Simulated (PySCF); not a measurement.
## Electronic structure of CH$_{10}$OS$_{2}$Si$_{3}$ (SMILES C[SiH2]O[SiH2]S[SiH2]S) in real space

```xyz
17

C    -2.5653    1.4301    0.2900
Si   -2.6192   -0.2197   -0.6359
O    -1.3855   -1.1715   -0.1143
Si    0.1195   -1.4575    0.3387
S     1.2630    0.3192   -0.0363
Si    3.2222   -0.3140    0.5400
S     4.5202    1.3378    0.1552
H    -2.7292    1.2924    1.3566
H    -3.3235    2.1171   -0.0737
H    -1.5958    1.9082    0.1677
H    -2.4184   -0.0569   -2.0750
H    -3.7812   -1.0409   -0.3010
H     0.6488   -2.5227   -0.4950
H     0.1430   -1.7050    1.7706
H     3.6462   -1.4448   -0.2694
H     3.2563   -0.6221    1.9608
H     3.5918    2.1622   -0.3023
```

Geometry: GFN2-xTB.

All numbers below come from B3LYP/def2-SVPD, SCF density, gas phase (PySCF).

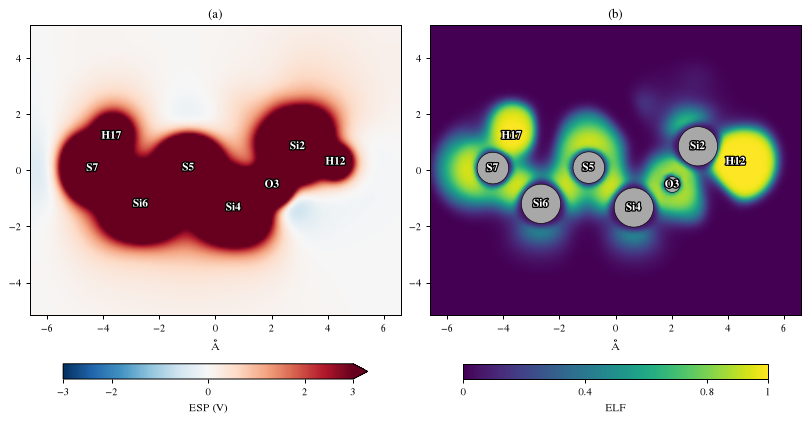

Figure 1. (a) molecular electrostatic potential; (b) electron localisation function on the plane of atoms Si6, S7 and H17. Grey discs cover the atomic cores in the ELF map.

### Interpret the plot.

Atoms in the plane: Si, O, S and H. Si–O (1.60 Å): the ELF peaks at about 0.85 between the atoms; a short, strongly polar bond. Si–S (2.14 Å): the ELF peaks at about 0.95 between the atoms, as expected for a covalent bond. Si–O (1.64 Å): the ELF peaks at about 0.85 between the atoms; a shared but strongly polarised pair. S–H (1.32 Å): the ELF climbs to about 1 towards the hydrogen, as it does in any bond to H. Si–H (1.46 Å): the ELF climbs to about 1 towards the hydrogen. The ELF also peaks beside O3, S7 and S5, away from the bonds: lone-pair regions. In this plane, outside the dense part of the molecule, the potential is most negative (−0.6 V) near O3.

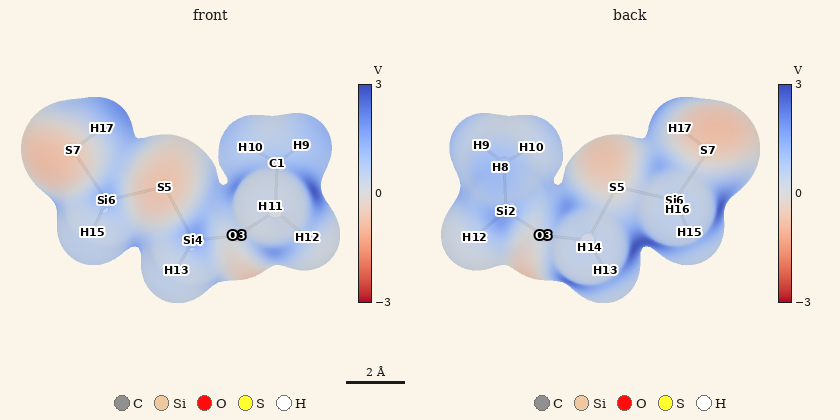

Figure 2. The molecular electrostatic potential painted on the density surface at 0.004 e/bohr³, seen from the front and from behind; red is negative and blue positive.

### Where is the surface potential most negative and most positive?

The most negative region (about −0.8 V) lies over S7, the most positive (about +2.8 V) over Si2, Si4 and Si6.

Cost: the TDDFT B3LYP/def2-SVPD run behind this (17 atoms in its input) needed 2.1 min on one thread of Arm Neoverse N1, with a peak memory of 0.93 GiB. The host was shared with other jobs.
